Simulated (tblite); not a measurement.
## Geometry relaxation, with input and output: C2H4F2Se2

The run: geometry relaxation of C2H4F2Se2. Method and program: GFN2-xTB geometry optimisation, gas phase (tblite 0.8.0).

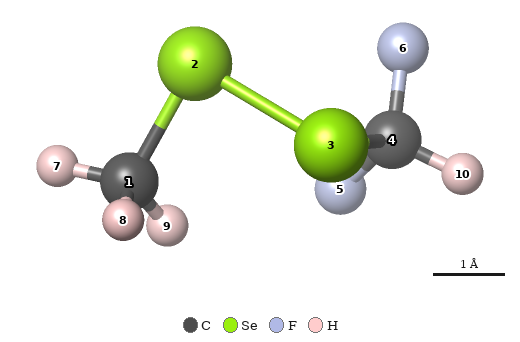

**Figure 1.** The input geometry (ball-and-stick view, seen at a tilt; atoms are numbered from 1 in the order of the input).

## Key numbers

- outcome: converged
- total energy: −602.8388 eV
- hardware: 1 CPU thread, shared host
- peak memory: 0.18 GiB

## The input
```
{"job": {"xc": "GFN2-xTB", "basis": "xTB", "kind": "relax"}, "charge": 0, "multiplicity": 1}
C     -1.909600     0.092700     0.058300
Se    -0.617300     1.522600    -0.190100
Se     0.762300     0.649800     1.579200
C      1.909500    -0.289000     0.320000
F      1.181000    -1.241200    -0.363600
F      2.477600     0.597400    -0.558400
H     -2.752800     0.245900    -0.659400
H     -2.309300     0.128000     1.099000
H     -1.441200    -0.892800    -0.130100
H      2.708600    -0.808700     0.903200
```

The first line tells a small driver script what to run in tblite; the rest is the geometry in Å.

Command:
```bash
OMP_NUM_THREADS=1 python <driver script> task.json out
```

## Log
```
step      E/eV     max force
  0    -602.57501    1.330
  1    -602.68646    0.910
  2    -602.74845    0.458
  3    -602.76208    0.357
  4    -602.77641    0.259
  5    -602.77959    0.239
  6    -602.79489    0.248
  7    -602.80009    0.299
  8    -602.80791    0.335
  9    -602.81559    0.297
 10    -602.82348    0.195
 11    -602.82749    0.145
 12    -602.82931    0.134
 13    -602.83104    0.126
 14    -602.83287    0.108
 15    -602.83405    0.076
 16    -602.83450    0.035
 17    -602.83465    0.032
 18    -602.83473    0.026
 19    -602.83480    0.021
 20    -602.83487    0.024
 21    -602.83495    0.030
 22    -602.83504    0.035
 23    -602.83512    0.024
 24    -602.83517    0.023
 25    -602.83521    0.020
 26    -602.83527    0.031
 27    -602.83536    0.039
 28    -602.83548    0.032
 29    -602.83559    0.031
 30    -602.83569    0.034
 31    -602.83581    0.032
 32    -602.83592    0.033
 33    -602.83600    0.022
 34    -602.83606    0.022
 35    -602.83612    0.025
 36    -602.83623    0.036
 37    -602.83644    0.045
 38    -602.83674    0.051
 39    -602.83699    0.044
 40    -602.83719    0.038
 41    -602.83741    0.042
 42    -602.83764    0.041
 43    -602.83789    0.047
 44    -602.83813    0.041
 45    -602.83831    0.037
 46    -602.83843    0.040
 47    -602.83849    0.021
 48    -602.83853    0.014
 49    -602.83855    0.013
 50    -602.83856    0.008
 51    -602.83856    0.005
 52    -602.83856    0.005
 53    -602.83857    0.005
 54    -602.83857    0.007
 55    -602.83858    0.010
 56    -602.83860    0.014
 57    -602.83863    0.014
 58    -602.83866    0.016
 59    -602.83869    0.017
 60    -602.83873    0.016
 61    -602.83878    0.015
 62    -602.83881    0.013
 63    -602.83882    0.010
 64    -602.83883    0.009
 65    -602.83884    0.005
 66    -602.83884    0.003
```

## Trajectory as extended XYZ (Å, eV, eV/Å), 12 frames, from step=0 to step=66
```
10
Properties=species:S:1:pos:R:3:forces:R:3 step=0 energy=-602.57501
C    -1.9096    0.0927    0.0583   -1.0740  -0.5280  -0.0410
Se   -0.6173    1.5226   -0.1901    0.4160  -0.2790   0.8890
Se    0.7623    0.6498    1.5792   -0.5460   0.7130  -0.6770
C     1.9095   -0.2890    0.3200    0.5430  -0.5090  -0.3040
F     1.1810   -1.2412   -0.3636    0.7940   0.9930   0.2920
F     2.4776    0.5974   -0.5584   -0.6000  -1.0520   0.5490
H    -2.7528    0.2459   -0.6594    0.6890  -0.1160   0.5520
H    -2.3093    0.1280    1.0990    0.2860   0.0010  -0.7760
H    -1.4412   -0.8928   -0.1301   -0.2530   0.5850   0.0520
H     2.7086   -0.8087    0.9032   -0.2540   0.1930  -0.5370
10
Properties=species:S:1:pos:R:3:forces:R:3 step=6 energy=-602.79489
C    -1.9488    0.0756    0.0557   -0.1490  -0.0710   0.0110
Se   -0.6273    1.5218   -0.1041   -0.0840   0.0330   0.0550
Se    0.7452    0.7494    1.5484    0.2050  -0.0540  -0.1290
C     1.9431   -0.3115    0.3362    0.0750   0.0080  -0.0870
F     1.2265   -1.2059   -0.3691   -0.0060  -0.0030   0.1990
F     2.4751    0.5273   -0.5643    0.1150  -0.0170   0.0610
H    -2.7490    0.2502   -0.6618    0.0930   0.0070   0.0780
H    -2.3342    0.1090    1.0748   -0.0650  -0.0900  -0.1300
H    -1.4666   -0.8820   -0.1430   -0.0720   0.1240  -0.0120
H     2.7449   -0.8293    0.8853   -0.1130   0.0640  -0.0450
10
Properties=species:S:1:pos:R:3:forces:R:3 step=12 energy=-602.82931
C    -1.9913    0.0707    0.0596   -0.0320  -0.0190   0.0150
Se   -0.6949    1.5503   -0.0257    0.0440  -0.0090  -0.0240
Se    0.8314    0.8144    1.5082   -0.0520  -0.0260   0.0880
C     1.9877   -0.3069    0.3297    0.0380  -0.0090  -0.0430
F     1.2346   -1.2137   -0.3164   -0.0130   0.0540  -0.0480
F     2.5568    0.4828   -0.5897    0.0210  -0.0900  -0.0970
H    -2.7612    0.2721   -0.6785   -0.0110   0.0420   0.0010
H    -2.4218    0.0436    1.0554   -0.0410  -0.0350   0.0250
H    -1.5003   -0.8695   -0.1730    0.0480   0.0160  -0.0090
H     2.7678   -0.8392    0.8885   -0.0020   0.0750   0.0930
10
Properties=species:S:1:pos:R:3:forces:R:3 step=18 energy=-602.83473
C    -2.0015    0.0694    0.0632    0.0220   0.0140  -0.0010
Se   -0.6991    1.5485   -0.0135   -0.0040   0.0030   0.0140
Se    0.8379    0.8153    1.5106   -0.0090  -0.0020  -0.0150
C     1.9975   -0.3030    0.3232   -0.0130   0.0040   0.0030
F     1.2346   -1.2068   -0.3146    0.0120  -0.0220  -0.0030
F     2.5771    0.4572   -0.6130    0.0010  -0.0010  -0.0040
H    -2.7642    0.2842   -0.6787   -0.0090   0.0090  -0.0030
H    -2.4432    0.0244    1.0540    0.0070  -0.0030   0.0110
H    -1.4984   -0.8614   -0.1797   -0.0020  -0.0140  -0.0090
H     2.7680   -0.8231    0.9065   -0.0050   0.0120   0.0080
10
Properties=species:S:1:pos:R:3:forces:R:3 step=24 energy=-602.83517
C    -1.9993    0.0701    0.0629   -0.0070   0.0040  -0.0010
Se   -0.7022    1.5535   -0.0096   -0.0100  -0.0060  -0.0100
Se    0.8345    0.8132    1.5071    0.0030  -0.0040  -0.0010
C     1.9952   -0.3037    0.3211    0.0060  -0.0010   0.0080
F     1.2417   -1.2165   -0.3153    0.0060   0.0000   0.0080
F     2.5767    0.4539   -0.6162   -0.0120  -0.0010  -0.0010
H    -2.7645    0.2894   -0.6756   -0.0070  -0.0010   0.0070
H    -2.4379    0.0217    1.0555    0.0070  -0.0060  -0.0020
H    -1.5002   -0.8625   -0.1850    0.0050   0.0210  -0.0080
H     2.7649   -0.8146    0.9131    0.0110  -0.0060   0.0010
10
Properties=species:S:1:pos:R:3:forces:R:3 step=30 energy=-602.83569
C    -2.0018    0.0747    0.0612   -0.0070  -0.0120  -0.0060
Se   -0.7097    1.5589   -0.0108    0.0290   0.0170  -0.0010
Se    0.8293    0.8092    1.5012   -0.0100   0.0070   0.0180
C     1.9975   -0.3071    0.3235   -0.0040  -0.0030  -0.0070
F     1.2548   -1.2326   -0.3070   -0.0110  -0.0080   0.0170
F     2.5680    0.4498   -0.6209    0.0150  -0.0040   0.0080
H    -2.7760    0.2965   -0.6673   -0.0080  -0.0020   0.0160
H    -2.4270    0.0124    1.0590   -0.0010  -0.0030  -0.0110
H    -1.4973   -0.8503   -0.2021   -0.0110  -0.0080  -0.0110
H     2.7712   -0.8068    0.9212    0.0070   0.0150  -0.0220
10
Properties=species:S:1:pos:R:3:forces:R:3 step=36 energy=-602.83623
C    -2.0047    0.0775    0.0568    0.0290   0.0210  -0.0020
Se   -0.7111    1.5658   -0.0110   -0.0030  -0.0310   0.0050
Se    0.8243    0.8079    1.5006    0.0120  -0.0040  -0.0050
C     2.0002   -0.3102    0.3259   -0.0110   0.0180   0.0200
F     1.2631   -1.2496   -0.2902   -0.0010   0.0110   0.0020
F     2.5624    0.4436   -0.6259   -0.0130  -0.0050  -0.0130
H    -2.7919    0.3051   -0.6542   -0.0120   0.0180  -0.0200
H    -2.4153    0.0009    1.0586    0.0030  -0.0030   0.0220
H    -1.5010   -0.8415   -0.2262   -0.0050  -0.0240  -0.0130
H     2.7828   -0.7948    0.9235    0.0000   0.0000   0.0040
10
Properties=species:S:1:pos:R:3:forces:R:3 step=42 energy=-602.83764
C    -2.0041    0.0804    0.0430   -0.0230  -0.0230   0.0130
Se   -0.7033    1.5591   -0.0162    0.0140   0.0010  -0.0190
Se    0.8205    0.8010    1.5068    0.0000   0.0330   0.0100
C     2.0021   -0.3080    0.3385    0.0120  -0.0260  -0.0260
F     1.2746   -1.2767   -0.2435   -0.0070  -0.0200   0.0010
F     2.5299    0.4310   -0.6442   -0.0130   0.0260   0.0100
H    -2.8207    0.3413   -0.6249    0.0340   0.0100   0.0210
H    -2.3701   -0.0245    1.0610   -0.0070  -0.0230  -0.0240
H    -1.5268   -0.8366   -0.2931   -0.0080   0.0250   0.0050
H     2.8068   -0.7623    0.9305   -0.0020  -0.0030   0.0090
10
Properties=species:S:1:pos:R:3:forces:R:3 step=48 energy=-602.83853
C    -2.0066    0.0821    0.0351    0.0050  -0.0010  -0.0010
Se   -0.6974    1.5541   -0.0228    0.0040   0.0130  -0.0030
Se    0.8213    0.8073    1.5094    0.0040  -0.0050  -0.0070
C     2.0050   -0.3113    0.3467   -0.0040   0.0040   0.0090
F     1.2881   -1.3062   -0.2032    0.0020   0.0080   0.0000
F     2.5010    0.4222   -0.6565   -0.0080  -0.0070   0.0000
H    -2.8398    0.3759   -0.5961    0.0000   0.0020   0.0050
H    -2.3409   -0.0583    1.0589   -0.0050  -0.0060  -0.0020
H    -1.5489   -0.8245   -0.3497    0.0040  -0.0060   0.0010
H     2.8272   -0.7367    0.9362   -0.0020  -0.0020  -0.0010
10
Properties=species:S:1:pos:R:3:forces:R:3 step=54 energy=-602.83857
C    -2.0056    0.0819    0.0345    0.0040   0.0030   0.0000
Se   -0.6966    1.5554   -0.0236   -0.0030  -0.0050   0.0030
Se    0.8214    0.8079    1.5091    0.0000   0.0020   0.0010
C     2.0046   -0.3112    0.3478   -0.0050  -0.0010   0.0010
F     1.2876   -1.3068   -0.2006   -0.0010   0.0010   0.0010
F     2.4980    0.4214   -0.6574    0.0010  -0.0040   0.0010
H    -2.8401    0.3779   -0.5939    0.0020  -0.0020  -0.0010
H    -2.3392   -0.0612    1.0582    0.0030  -0.0010   0.0000
H    -1.5489   -0.8245   -0.3526    0.0030   0.0030  -0.0010
H     2.8278   -0.7361    0.9364   -0.0040   0.0030  -0.0040
10
Properties=species:S:1:pos:R:3:forces:R:3 step=60 energy=-602.83873
C    -1.9949    0.0808    0.0327   -0.0090  -0.0080   0.0020
Se   -0.6992    1.5636   -0.0181    0.0100   0.0130   0.0010
Se    0.8213    0.8172    1.5117    0.0140   0.0020   0.0020
C     1.9947   -0.3105    0.3487    0.0030  -0.0030  -0.0030
F     1.2701   -1.3061   -0.1898   -0.0060  -0.0020  -0.0070
F     2.4864    0.4135   -0.6634   -0.0090   0.0030   0.0010
H    -2.8330    0.3761   -0.5913   -0.0020  -0.0140   0.0000
H    -2.3245   -0.0739    1.0561   -0.0010   0.0050  -0.0010
H    -1.5317   -0.8193   -0.3617   -0.0040   0.0040  -0.0080
H     2.8196   -0.7367    0.9332    0.0030   0.0000   0.0120
10
Properties=species:S:1:pos:R:3:forces:R:3 step=66 energy=-602.83884
C    -1.9895    0.0801    0.0308    0.0000   0.0000  -0.0010
Se   -0.6995    1.5700   -0.0135   -0.0010  -0.0020   0.0010
Se    0.8249    0.8243    1.5136    0.0010   0.0000   0.0010
C     1.9895   -0.3112    0.3498   -0.0010   0.0000   0.0000
F     1.2599   -1.3074   -0.1811    0.0020   0.0000   0.0010
F     2.4762    0.4083   -0.6679    0.0000  -0.0010   0.0000
H    -2.8317    0.3735   -0.5885   -0.0010   0.0010   0.0010
H    -2.3142   -0.0827    1.0544    0.0000   0.0010  -0.0020
H    -1.5232   -0.8142   -0.3726    0.0010   0.0010   0.0010
H     2.8165   -0.7361    0.9330   -0.0020   0.0010  -0.0020
```

The GFN2-xTB geometry optimisation behind this (10 atoms in its input) took 0.48 s of wall time on one thread of Arm Neoverse N1. The machine was shared with other jobs, which can slow a run.
